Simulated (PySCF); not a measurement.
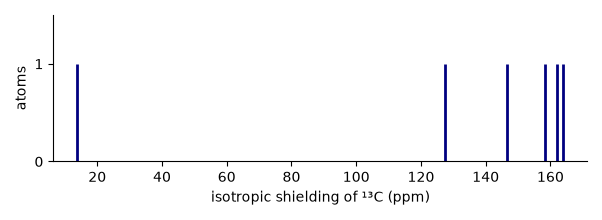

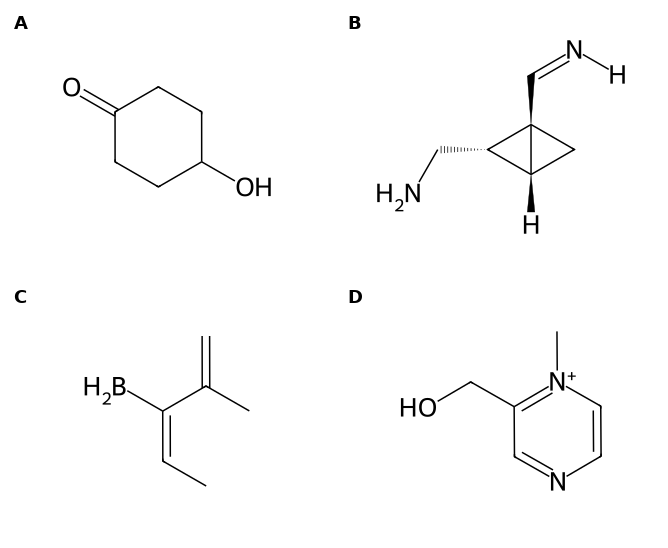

The sticks are computed shieldings of one of the molecules, for one fixed geometry (GFN2-xTB) with near-equal lines merged to their mean. Low shielding means a high chemical shift. Method: GIAO PBE0/pcSseg-1 NMR shielding, non-relativistic, gas phase (PySCF 2.14.0).

**Match the spectrum to a structure.**

B, `[H]/N=C\[C@@]12C[C@@H]1[C@@H]2CN`. Its 6 C atoms give lines at 13.9, 127.6, 146.6, 158.4, 162.1, 163.9 ppm.

Run times: 4 timed runs behind this (PBE0/pcSseg-1 NMR shielding; inputs of 18 atoms) took 20 to 29 s of wall time each, on one thread of Arm Neoverse V1. The hosts were shared with other jobs, which can slow a run.
